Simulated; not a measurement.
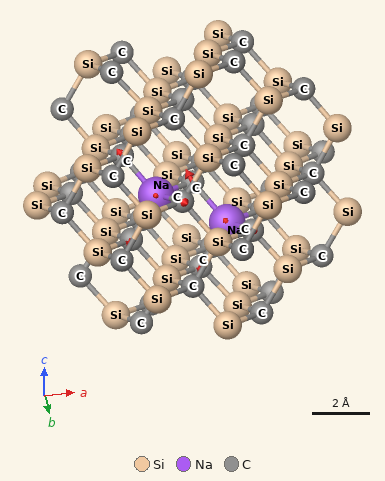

A relaxation of a defect cell of composition Si$_{30}$Na$_{2}$C$_{32}$. The starting structure is drawn; red arrows show the displacements, at their true length.

The picture is a ball-and-stick view of the atoms within 5.8 Å of the atom that moves most (axes of the cell of the calculation (origin shifted)), seen from a free direction.

Computed with DFT, PBEsol, PAW, plane waves. (plane-wave cutoff 420 eV; k-point mesh 1 × 1 × 1; mesh shifted by (0.25, 0.25, 0.25); no spin polarisation; atoms relaxed in a fixed cell; force threshold 0.03 eV/Å; at most 80 steps)

**What happened in the run?**

Over 6 geometry steps the energy falls by 6.735 eV per cell of the calculation. The largest force component goes from 5.2 to 0.021 eV/Å. The largest move is that of a C atom, 0.55 Å along [−1 −1 2]. By element the largest moves are C 0.55 Å, Na 0.21 Å, Si 0.10 Å. The cell doesn't change. Near-neighbour distances that change, for instance: C–Na 1.868 → 2.233 Å, C–Na 1.859 → 2.222 Å, C–Na 1.896 → 2.252 Å, C–Na 1.908 → 2.233 Å. Among the angles between lasting bonds that change: Na–C–Na 108.9° → 86.5°, C–Na–C 108.2° → 87.6°, Si–C–Si 111.2° → 128.8°.

The PBEsol relaxation behind this (64 atoms in its input) took 6.6 s (wall time) on one NVIDIA GB300 GPU, with 8 threads of Arm Neoverse V2. Launch command: `dft run in.yaml --threads 8 --pin off --max-ram 118750MiB --runs-dir r --events-out ev --progress --plain --backend cuda --devices 0,`. The host was shared with other jobs. The program was a development build.
